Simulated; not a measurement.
# Pt(111) / 6.0 Å vacuum / Rh(111): current against voltage

Wanted: I(V), the biased transmission and the potential profile of Pt(111) / 6.0 Å vacuum / Rh(111).

Program: an electronic-structure code. Level of theory: plane-wave DFT, PBEsol, PAW files; density and current solved under bias between two reservoirs (Landauer), atoms on ideal sites; PAW set soft_1. Results are calculated unless marked as measured.

### Step 1. The structure

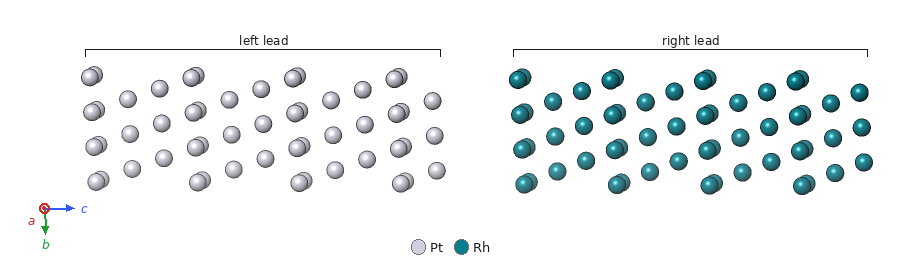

Start, viewed from the side, with the c axis across the page; platinum light grey, rhodium blue. 1×3×1 cells are drawn. Some periodic images of atoms are drawn too.

The cell holds 23 atoms: 11 Pt and 12 Rh. Its edges and angles: a = 2.773 Å, b = 2.773 Å, c = 65.356 Å, α = 90.0°, β = 90.0°, γ = 120.0°. It derives from Pt and Rh. Regions: left lead, 11 atoms (11 Pt); right lead, 12 atoms (12 Rh). Vacuum lies along c.

### Step 2. The bias sweep

The density is solved on a 8×8 mesh with one point along the slab's normal, since vacuum closes the cell; the transmission takes a finer 18×18 mesh, because tunnelling weighs small parts of the zone. The current is taken at 300 K, and the energy step of 0.036 eV resolves that Fermi function; the density is filled with the wider smearing of 0.1 eV, which the coarser mesh needs. The outer part of each lead acts as a reservoir. Both signs of the bias are run because the two electrodes differ.

input.yaml reads:

```yaml
crystal:
  lattice:
    - [2.7731313745, 0.0, 0.0]
    - [-1.3865656872, 2.4016022183, 0.0]
    - [0.0, 0.0, 65.3555180283]
  atoms:
    - { symbol: Pt, position: [0.0, 0.0, 0.1071064879] }
    - { symbol: Pt, position: [0.3333333333, 0.6666666667, 0.1417516465] }
    - { symbol: Pt, position: [0.6666666667, 0.3333333333, 0.176396805] }
    - { symbol: Pt, position: [0.0, 0.0, 0.2110419636] }
    - { symbol: Pt, position: [0.3333333333, 0.6666666667, 0.2456871222] }
    - { symbol: Pt, position: [0.6666666667, 0.3333333333, 0.2803322808] }
    - { symbol: Pt, position: [0.0, 0.0, 0.3149774393] }
    - { symbol: Pt, position: [0.3333333333, 0.6666666667, 0.3496225979] }
    - { symbol: Pt, position: [0.6666666667, 0.3333333333, 0.3842677565] }
    - { symbol: Pt, position: [0.0, 0.0, 0.418912915] }
    - { symbol: Pt, position: [0.3333333333, 0.6666666667, 0.4535580736] }
    - { symbol: Rh, position: [0.0, 0.0, 0.5453636347] }
    - { symbol: Rh, position: [0.3333333333, 0.6666666667, 0.5769572599] }
    - { symbol: Rh, position: [0.6666666667, 0.3333333333, 0.6085508851] }
    - { symbol: Rh, position: [0.0, 0.0, 0.6401445103] }
    - { symbol: Rh, position: [0.3333333333, 0.6666666667, 0.6717381356] }
    - { symbol: Rh, position: [0.6666666667, 0.3333333333, 0.7033317608] }
    - { symbol: Rh, position: [0.0, 0.0, 0.734925386] }
    - { symbol: Rh, position: [0.3333333333, 0.6666666667, 0.7665190112] }
    - { symbol: Rh, position: [0.6666666667, 0.3333333333, 0.7981126364] }
    - { symbol: Rh, position: [0.0, 0.0, 0.8297062617] }
    - { symbol: Rh, position: [0.3333333333, 0.6666666667, 0.8612998869] }
    - { symbol: Rh, position: [0.6666666667, 0.3333333333, 0.8928935121] }
kpoints:
  mp_grid: { grid: [8, 8, 1] }
hamiltonian:
  xc: pbesol
  pseudopotentials: { kind: paw, paw: { folder: soft_1 }, xc_functional: pbe }
scf:
  occupations: { method: fermi_dirac, width: 0.1 }
  max_iter: 80
output:
  current_voltage:
    leads: [[4, 5], [16, 17]]
    bias: [0.8, -0.8, 1.6, -1.6]
    kmesh: [18, 18]
    de: 0.036
    electrode_ends: [10, 11]
  write_potential: true
  write_density: true
  volumetric_format: npy
  elf: true
```

The run is started by

```bash
$ dft run input.yaml --threads 4 --pin off --max-ram 15360MiB --backend cpu --events-out ev --progress --plain --runs-dir out
```

Numbers of over 12 decimals in the logs are rounded to 6 here.

What it wrote:

```text
Engine: dft, aarch64-unknown-linux-gnu
Pseudopotentials: kind: paw
Pseudopotential: Pt, paw, valence charge 18, recommended cutoff 420 eV (normal), soft_1/Pt.paw
Pseudopotential: Rh, paw, valence charge 17, recommended cutoff 420 eV (normal), soft_1/Rh.paw
Functional definition: PBEsol
  exchange = pbesol_x
  correlation = pbesol_c
Crystal: 23 atoms, lattice volume = 435.265 Å³
Basis set: ecut = 420 eV, 8559 PW (Γ)
Bands: 242, of which v1, the nominal top of the filled ones, is band 201 counted from 1 (200 counted from 0)
Symmetry: 6 space group operations
Space group: P3m1 (ITA 156), of the structure as read, at distance tolerance 7.6e-5 Å
k-points: 10 of 64 (time reversal used)
Non-local potential: Pt, projectors of the file, l = 0: 3, l = 1: 2, l = 2: 2, l = 3: 1
Non-local potential: Rh, projectors of the file, l = 0: 3, l = 1: 2, l = 2: 2, l = 3: 1
PAW form: soft (Blöchl's): semilocal exchange-correlation on the pseudo side does not see the compensation charge
PAW frozen core: Pt, regenerated for the run's functional, and the local potential with it (the file was generated under x = pbe(κ = 0.804, μ = 0.219515), c = pbe(β = 0.066725))
PAW frozen core: Rh, regenerated for the run's functional, and the local potential with it (the file was generated under x = pbe(κ = 0.804, μ = 0.219515), c = pbe(β = 0.066725))
PAW one-centre angular grid: Pt, 590 points (default); XC on 64 Gauss nodes
PAW one-centre angular grid: Rh, 590 points (default); XC on 64 Gauss nodes
Initial wavefunctions: pseudopotential atomic-orbital guess
Functional: x = pbesol(κ = 0.804, μ = 0.123457), c = pbesol(β = 0.046)
SCF iter   1: F=—  HF=-212318.423001 eV  |F-HF|=—  |Δ(HF+E_count)|=         —  Δρ=1.27e-1  dr2=1.29e4  ethr=3.10e-3  ⟨swp⟩=6.1  Hψ=8699  notcnv=0  defer=62
preconditioner: auto → LDOS  [metal: Δε(μ)=0.015 eV  Ē_g=7.209 eV  σ=0.100 eV  W_gap=0.04  n_scr=134 (ndim 8)  ℏωp=26.3 eV  f_vac=0.216  D(μ)=36.79/eV (n_scr^D=446)  β→1.0]
SCF iter   2: F=—  HF=-212314.808360 eV  |F-HF|=—  |Δ(HF+E_count)|=    3.61e0  Δρ=1.03e-1  dr2=7.49e2  ethr=3.10e-3  ⟨swp⟩=3.0  Hψ=6310  notcnv=0  defer=132
SCF iter   3: F=—  HF=-212300.611919 eV  |F-HF|=—  |Δ(HF+E_count)|=    1.42e1  Δρ=7.99e-3  dr2=2.50e1  ethr=3.10e-3  ⟨swp⟩=2.5  Hψ=5021  notcnv=0  defer=150
SCF iter   4: F=—  HF=-212300.594084 eV  |F-HF|=—  |Δ(HF+E_count)|=   1.78e-2  Δρ=3.29e-3  dr2=4.01e-1  ethr=3.10e-3  ⟨swp⟩=1.5  Hψ=2551  notcnv=0  defer=151
SCF iter   5: F=—  HF=-212300.543267 eV  |F-HF|=—  |Δ(HF+E_count)|=   5.08e-2  Δρ=1.83e-3  dr2=9.52e-2  ethr=9.99e-5  ⟨swp⟩=2.0  Hψ=3472  notcnv=0  defer=151
SCF iter   6: F=—  HF=-212300.542685 eV  |F-HF|=—  |Δ(HF+E_count)|=   5.82e-4  Δρ=9.22e-4  dr2=1.80e-2  ethr=2.37e-5  ⟨swp⟩=1.3  Hψ=2363  notcnv=0  defer=151
SCF iter   7: F=—  HF=-212300.542215 eV  |F-HF|=—  |Δ(HF+E_count)|=   4.70e-4  Δρ=4.40e-4  dr2=4.45e-3  ethr=4.48e-6  ⟨swp⟩=1.6  Hψ=2433  notcnv=0  defer=151
SCF iter   8: F=—  HF=-212300.542223 eV  |F-HF|=—  |Δ(HF+E_count)|=   8.70e-6  Δρ=1.34e-4  dr2=4.28e-4  ethr=1.11e-6  ⟨swp⟩=1.9  Hψ=3152  notcnv=0  defer=151
SCF iter   9: F=—  HF=-212300.542222 eV  |F-HF|=—  |Δ(HF+E_count)|=   1.06e-6  Δρ=4.15e-5  dr2=4.84e-5  ethr=1.07e-7  ⟨swp⟩=1.8  Hψ=2794  notcnv=0  defer=151
SCF iter  10: F=—  HF=-212300.542708 eV  |F-HF|=—  |Δ(HF+E_count)|=   4.86e-4  Δρ=2.33e-5  dr2=3.67e-6  ethr=1.20e-8  ⟨swp⟩=2.0  Hψ=3376  notcnv=0  defer=151
SCF iter  11: F=—  HF=-212300.542708 eV  |F-HF|=—  |Δ(HF+E_count)|=   5.54e-7  Δρ=9.24e-6  dr2=1.21e-6  ethr=9.14e-10  ⟨swp⟩=2.4  Hψ=3620  notcnv=0  defer=151
SCF iter  12: F=—  HF=-212300.542708 eV  |F-HF|=—  |Δ(HF+E_count)|=   5.59e-8  Δρ=3.91e-6  dr2=2.23e-7  ethr=3.01e-10  ⟨swp⟩=2.0  Hψ=3405  notcnv=0  defer=151
SCF iter  13: F=-212300.542708 eV  HF=-212300.542708 eV  |F-HF|=5.84e-8  |Δ(HF+E_count)|=   1.10e-8  Δρ=2.15e-6  dr2=6.27e-8  ethr=2.49e-11  ⟨swp⟩=12.5  Hψ=8219  notcnv=0
SCF 1 converged in 13 iterations: F = -212300.542708 eV  dr2 = 6.27e-8
  greatest PAW one-centre occupation: 1.000 electrons in one spin orbital (limit 2), on the Pt atom at site 8 (counted from 0), in its partial waves of l = 0
bias +0 V, iteration  1: dr2 1.31e-1 eV, mean Fermi level 15.9584 eV
bias +0 V, iteration  2: dr2 1.46e-2 eV, mean Fermi level 15.9597 eV
bias +0 V, iteration  3: dr2 2.05e-3 eV, mean Fermi level 15.9592 eV
bias +0 V, iteration  4: dr2 2.34e-4 eV, mean Fermi level 15.9605 eV
bias +0 V, iteration  5: dr2 9.29e-5 eV, mean Fermi level 15.9609 eV
bias +0 V, iteration  6: dr2 1.89e-5 eV, mean Fermi level 15.9608 eV
bias +0 V, iteration  7: dr2 1.01e-6 eV, mean Fermi level 15.9609 eV
bias +0 V, iteration  8: dr2 3.47e-7 eV, mean Fermi level 15.9609 eV
bias +0 V, iteration  9: dr2 3.94e-8 eV, mean Fermi level 15.9609 eV
bias +0.8 V, iteration  1: dr2 4.01e3 eV, mean Fermi level 15.9984 eV
bias +0.8 V, iteration  2: dr2 1.28e3 eV, mean Fermi level 15.9675 eV
bias +0.8 V, iteration  3: dr2 1.47e0 eV, mean Fermi level 15.9603 eV
bias +0.8 V, iteration  4: dr2 4.71e0 eV, mean Fermi level 15.9643 eV
bias +0.8 V, iteration  5: dr2 1.50e-2 eV, mean Fermi level 15.9640 eV
bias +0.8 V, iteration  6: dr2 6.82e-2 eV, mean Fermi level 15.9639 eV
bias +0.8 V, iteration  7: dr2 1.13e-3 eV, mean Fermi level 15.9635 eV
bias +0.8 V, iteration  8: dr2 2.79e-3 eV, mean Fermi level 15.9634 eV
bias +0.8 V, iteration  9: dr2 2.20e-4 eV, mean Fermi level 15.9632 eV
bias +0.8 V, iteration 10: dr2 2.12e-5 eV, mean Fermi level 15.9633 eV
bias +0.8 V, iteration 11: dr2 2.96e-6 eV, mean Fermi level 15.9633 eV
bias +0.8 V, iteration 12: dr2 4.64e-7 eV, mean Fermi level 15.9633 eV
bias +0.8 V, iteration 13: dr2 1.08e-7 eV, mean Fermi level 15.9633 eV
bias +0.8 V, iteration 14: dr2 6.74e-9 eV, mean Fermi level 15.9633 eV
bias -0.8 V, iteration  1: dr2 1.54e-3 eV, mean Fermi level 15.9583 eV
bias -0.8 V, iteration  2: dr2 5.21e-4 eV, mean Fermi level 15.9585 eV
bias -0.8 V, iteration  3: dr2 2.25e-4 eV, mean Fermi level 15.9584 eV
bias -0.8 V, iteration  4: dr2 1.40e-5 eV, mean Fermi level 15.9584 eV
bias -0.8 V, iteration  5: dr2 1.11e-5 eV, mean Fermi level 15.9584 eV
bias -0.8 V, iteration  6: dr2 4.58e-7 eV, mean Fermi level 15.9584 eV
bias -0.8 V, iteration  7: dr2 6.19e-7 eV, mean Fermi level 15.9584 eV
bias -0.8 V, iteration  8: dr2 7.26e-8 eV, mean Fermi level 15.9584 eV
bias +1.6 V, iteration  1: dr2 7.63e-3 eV, mean Fermi level 15.9659 eV
bias +1.6 V, iteration  2: dr2 1.05e-3 eV, mean Fermi level 15.9637 eV
bias +1.6 V, iteration  3: dr2 3.71e-4 eV, mean Fermi level 15.9642 eV
bias +1.6 V, iteration  4: dr2 1.88e-4 eV, mean Fermi level 15.9640 eV
bias +1.6 V, iteration  5: dr2 3.58e-6 eV, mean Fermi level 15.9639 eV
bias +1.6 V, iteration  6: dr2 8.74e-7 eV, mean Fermi level 15.9639 eV
bias +1.6 V, iteration  7: dr2 1.61e-7 eV, mean Fermi level 15.9639 eV
bias +1.6 V, iteration  8: dr2 1.60e-8 eV, mean Fermi level 15.9639 eV
bias -1.6 V, iteration  1: dr2 4.23e-3 eV, mean Fermi level 15.9581 eV
bias -1.6 V, iteration  2: dr2 7.57e-2 eV, mean Fermi level 15.9576 eV
bias -1.6 V, iteration  3: dr2 6.96e-2 eV, mean Fermi level 15.9578 eV
bias -1.6 V, iteration  4: dr2 2.96e-3 eV, mean Fermi level 15.9577 eV
bias -1.6 V, iteration  5: dr2 2.97e-4 eV, mean Fermi level 15.9575 eV
bias -1.6 V, iteration  6: dr2 6.84e-5 eV, mean Fermi level 15.9574 eV
bias -1.6 V, iteration  7: dr2 1.71e-4 eV, mean Fermi level 15.9574 eV
bias -1.6 V, iteration  8: dr2 7.58e-4 eV, mean Fermi level 15.9573 eV
bias -1.6 V, iteration  9: dr2 1.66e-5 eV, mean Fermi level 15.9573 eV
bias -1.6 V, iteration 10: dr2 6.47e-6 eV, mean Fermi level 15.9573 eV
bias -1.6 V, iteration 11: dr2 4.35e-6 eV, mean Fermi level 15.9573 eV
bias -1.6 V, iteration 12: dr2 1.15e-6 eV, mean Fermi level 15.9572 eV
bias -1.6 V, iteration 13: dr2 2.02e-6 eV, mean Fermi level 15.9572 eV
bias -1.6 V, iteration 14: dr2 4.01e-7 eV, mean Fermi level 15.9572 eV
bias -1.6 V, iteration 15: dr2 8.02e-8 eV, mean Fermi level 15.9572 eV
transmission: 152 of 1517 steps passed
transmission: 304 of 1517 steps passed
[...]
transmission: 1517 of 1517 steps passed
WARN: The output density's exchange-correlation potential varies sharply where the density is thin. Do not read a vacuum level from v_tot or v_xc, or from such a field of the output density. On a cell that repeats whose density bears no net charge and no dipole along the vacuum's axis use v_es (v_loc + v_h of the components); under efield.dipole_correction with no amplitude use v_es + v_field, which holds any externa [...]
SCF converged after 13 iterations
Free energy (F): -212300.542708 eV
Harris-Foulkes:  -212300.542708 eV  (|F-HF|=5.84e-8)
Internal energy: -212299.276505 eV  (E = F + TS)
E sigma→0 (E₀):  -212299.909606 eV
Entropy (-TS):   -1.266203 eV (-55.052 meV/atom)
Fermi energy:    15.955008 eV
--- Per-component energies (eV) ---
  E_band       = -5175.938313
  E_kinetic    = 13002.945911
  E_local      = -653853.240071  (includes V_loc(G=0)·N_el)
  E_nonlocal   = 5885.572898
  E_hartree    = 321394.268229
  E_xc         = -4942.180879
  E_vxc        = -6003.129193  (∫ρ·V_xc dr)
  E_paw        = -145287.670451  (= ΣΔE_a)
  E_vpaw       = -6996.601322  (= ΣTr[D̂ρ^β])
  E_aug_tail   = 0.012917  (compensation charges beyond the density's cutoff)
  E_ewald      = 251494.543192
  E_core_change = 6.471750  (= ΣΔE_core)
  E_smearing   = -1.266203  (= −TS)
  E_closure    = 0.000000  (closes the sum)
  Σ components = -212300.542708   (vs F -212300.542708, Δ=0.00e0)
--- Band table (eV; the first three rows and the last of 10) ---
  k-point 0: bands = [... 197 lower, 14.8972, 14.8972, 14.9695, 15.0453, 15.0453, 15.0463, 15.0463, 15.0820, ... 37 higher]
  k-point 1: bands = [... 197 lower, 14.8017, 14.8037, 14.9097, 14.9501, 15.0548, 15.0736, 15.0831, 15.1293, ... 37 higher]
  k-point 2: bands = [... 197 lower, 14.9929, 15.0098, 15.0836, 15.0842, 15.1725, 15.2546, 15.2639, 15.4543, ... 37 higher]
  k-point 9: bands = [... 197 lower, 16.0079, 16.0783, 16.1739, 16.2429, 16.3390, 16.3653, 16.4343, 16.4756, ... 37 higher]
--- Current–voltage curve ---
  leads      : [4, 5] from 7.00 to 29.64 and [16, 17] from 35.64 to 58.36 Å, reservoirs outside 21.41 and 43.90
  electrodes : end at 29.64 and 35.64 Å
  density    : 258 bands, filled at a thermal energy of 1.000e-1 eV; current at 300 K
  bias (V)   current (A)   every other point   every other energy   edges, levels   drop (V)   electrons moved   misfit (meV)   iterations
        +0      0.0000e0            0.0000e0             0.0000e0        0.0000e0     +0.000            0.00e0           32.6   9
      +0.8     5.2303e-7           3.4913e-7            5.2368e-7       5.1962e-9     +0.797           9.44e-3           31.5   14
      -0.8    -4.3264e-7          -4.0124e-7           -4.3209e-7       6.3479e-8     -0.797          -9.08e-3           33.3   8
      +1.6     1.0552e-6           9.5469e-7            1.0550e-6       6.5557e-9     +1.594           1.90e-2           30.6   8
      -1.6    -8.3129e-7          -8.4621e-7           -8.3162e-7      1.5998e-10     -1.595          -1.90e-2           33.9   15
  At 0 V the conductance is 4.7081e-7 S, 7.0693e12 S/m².
```

The job ended after 17 min (4 threads of Arm Neoverse V1, shared host; peak memory 3.1 GiB; 61 min of CPU time).

The column dr2 measures how far the density is from self-consistency, as an energy; F and HF (Harris–Foulkes) agree once it is small.

This step gave:

- free energy: -212300.5427 eV
- energy at zero smearing: -212299.9096 eV
- Fermi energy: 15.96 eV
- conductance at 0 V: 7.07e12 S/m²
- conductance at 0 V per cell: 0.006077 G₀
- current at 0.8 V: 5.23e-7 A
- voltage drop at 0.8 V: 0.7972 V
- current at -0.8 V: -4.33e-7 A
- voltage drop at -0.8 V: -0.7972 V
- current at 1.6 V: 1.06e-6 A
- voltage drop at 1.6 V: 1.594 V
- current at -1.6 V: -8.31e-7 A
- voltage drop at -1.6 V: -1.595 V
- cell area: 6.660 Å²
- I/V at the lowest positive bias, per cell: 0.008438 G₀

Cell area 6.660 Å². Current through one cell, I against bias:

```tsv
bias (V)	current through one cell, I (μA)
-1.60	-0.831
-0.80	-0.433
0.00	0
0.80	0.523
1.60	1.06
```

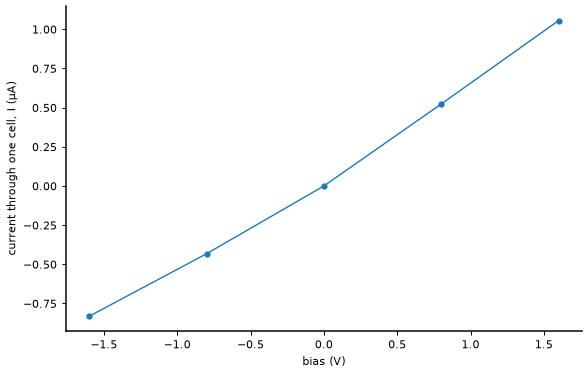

Current through one cell, I, plotted against bias.

Curves for up to five of the biases; the window between the two Fermi levels is ±V/2. Table of transmission per spin, zone mean by energy, zero at the mean Fermi level; read off at these points:

```tsv
energy (eV)	0 V	0.8 V	-0.8 V	1.6 V	-1.6 V
-1.000	-	-	-	0.00676	0.00264
-0.750	-	-	-	0.00682	0.00261
-0.648	-	0.00903	0.00747	0.0107	0.00296
-0.500	-	0.00782	0.00456	0.00921	0.00387
-0.360	-	0.0136	0.00660	0.00731	0.00625
-0.250	0.00767	0.0107	0.00620	0.00679	0.00737
-0.036	0.00613	0.00770	0.00722	0.0129	0.00580
0.000	0.00586	0.00721	0.00715	0.0144	0.0110
0.108	0.00639	0.00668	0.00794	0.0101	0.00613
0.216	0.00719	0.00666	0.00707	0.00796	0.00786
0.250	0.00676	0.00682	0.00680	0.00778	0.00808
0.468	-	0.00583	0.00835	0.00755	0.00867
0.500	-	0.00598	0.00606	0.00749	0.00959
0.750	-	-	-	0.00816	0.00823
1.000	-	-	-	0.00931	0.00759
```

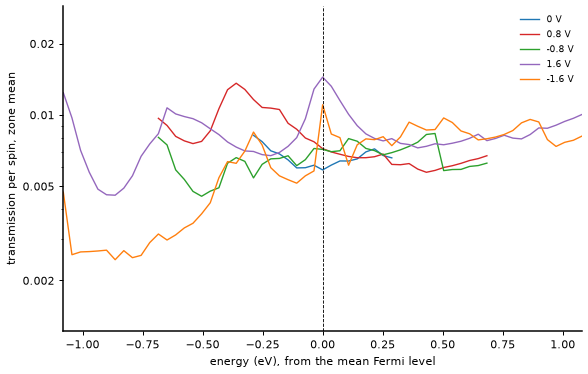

Transmission per spin, zone mean against energy.

Open channels of the leads at 0 V, zone mean against energy, zero at the Fermi level:

```tsv
energy (eV)	channels left	channels right
-0.288	1.90	1.81
-0.252	1.97	1.81
-0.216	2.06	1.81
-0.180	2.06	1.74
-0.144	2.04	1.72
-0.108	1.93	1.74
-0.072	1.93	1.80
-0.036	1.91	1.80
0.000	1.88	1.93
0.036	1.80	1.96
0.072	1.72	1.98
0.108	1.60	2.07
0.144	1.44	2.09
0.180	1.29	2.17
0.216	1.23	2.19
0.252	1.21	2.27
0.288	1.05	2.31
```

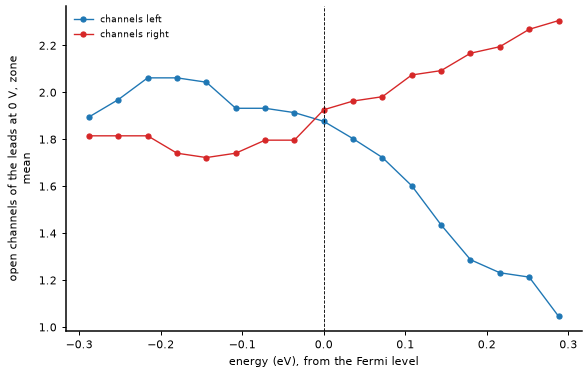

Open channels of the leads at 0 V, zone mean against energy.

The Hartree potential energy less that at 0 V, planar mean by z:

```tsv
z (Å)	0.8 V (eV)	-0.8 V (eV)	1.6 V (eV)	-1.6 V (eV)
5	0.364	-0.367	0.724	-0.726
10	0.402	-0.402	0.803	-0.803
15	0.402	-0.401	0.801	-0.802
20	0.401	-0.401	0.799	-0.801
25	0.403	-0.403	0.803	-0.804
30	0.399	-0.396	0.797	-0.799
35	-0.403	0.401	-0.806	0.803
40	-0.397	0.396	-0.795	0.794
45	-0.395	0.395	-0.791	0.792
50	-0.397	0.397	-0.797	0.796
55	-0.397	0.397	-0.796	0.796
60	-0.381	0.381	-0.764	0.763
65	-0.0287	0.0238	-0.0569	0.0528
```

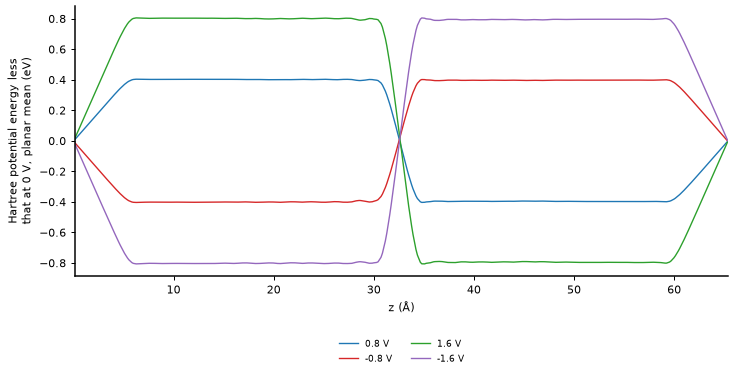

Hartree potential energy less that at 0 V, planar mean against z.

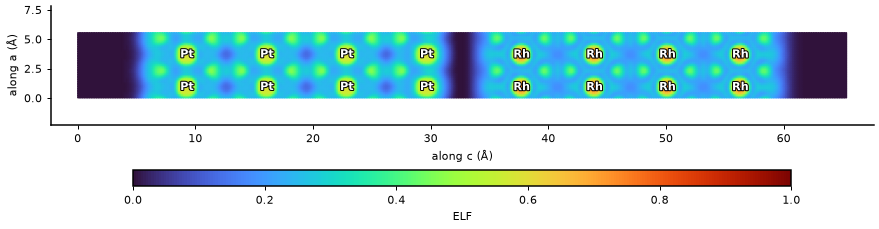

ELF in the ca plane at fractional y = 0.667, with atoms of Pt and Rh within 0.2 Å of it. It is the smooth field of the valence electrons, not physical close to the nuclei.

[end of part 1 of 2]

[Logs are printed without paths, hosts, clocks, repeated set-up lines and the standing remarks that a program may print on its own settings, such as how far it seeks lower states.]

[Hosts, paths, dates, database ids (printed as entryN), source tags and the programs' standing remarks are cut or masked in the printed files.]
